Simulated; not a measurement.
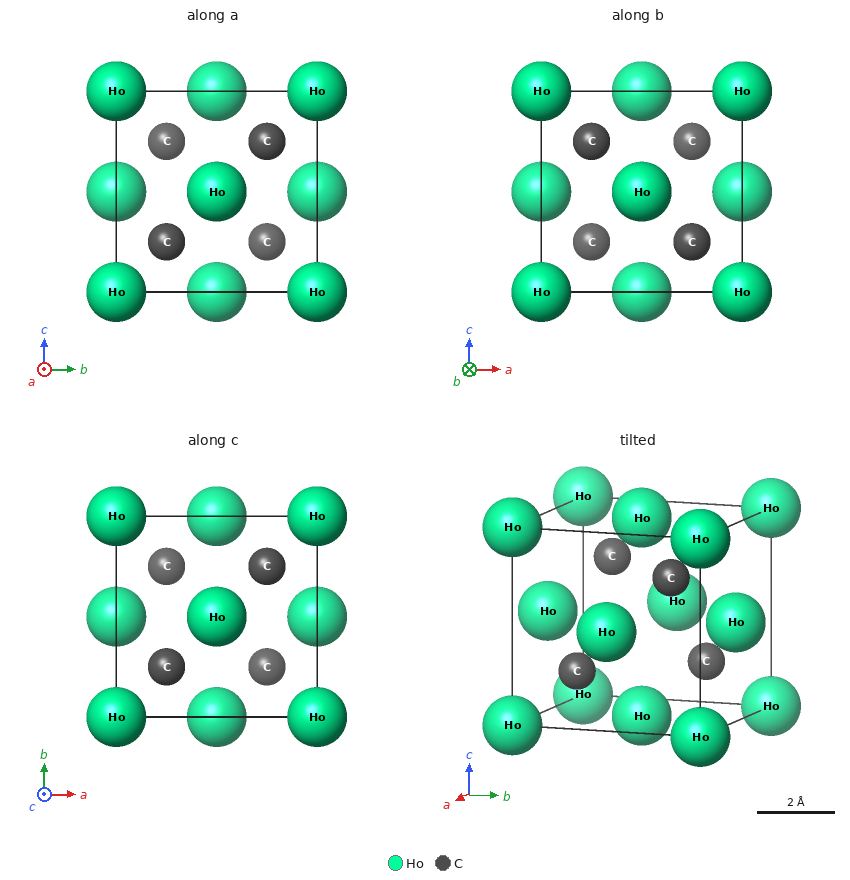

The image is a spheres-only drawing of a crystal, viewed along the a axis, along the b axis, along the c axis and slightly off an axis. The parallelepiped is the conventional unit cell.

Lattice parameters: a = 5.2780 Å, b = 5.2780 Å, c = 5.2780 Å, α = 90.000°, β = 90.000°, γ = 90.000°.

Question: Give the structure in the form of a CIF with its space group and independent sites.

Answer:
```cif
data_structure
_symmetry_space_group_name_H-M 'F -4 3 m'
_symmetry_Int_Tables_number 216
_cell_length_a 5.2780
_cell_length_b 5.2780
_cell_length_c 5.2780
_cell_angle_alpha 90.000
_cell_angle_beta 90.000
_cell_angle_gamma 90.000
_cell_volume 147.03
loop_
_atom_site_label
_atom_site_type_symbol
_atom_site_symmetry_multiplicity
_atom_site_Wyckoff_symbol
_atom_site_fract_x
_atom_site_fract_y
_atom_site_fract_z
_atom_site_occupancy
Ho1 Ho 4 a 0.0000 0.0000 0.0000 1
C1 C 4 d 0.2500 0.2500 0.7500 1
```

Starting structure: a structure type filled with these elements by a generator (whether the compound takes this form wasn't checked). The cell was then strained or its atoms displaced on purpose. It was run through an electronic-structure code as a DFT input.

Time and hardware: the PBEsol single point behind this (2 atoms in its input) took 57 s of wall time on 4 threads (processor not recorded). Launch command: `dft run input.yaml --threads 4 --pin off --max-ram 4096MiB --backend cpu --events-out ev --progress --plain --runs-dir out`. The program was a development build.
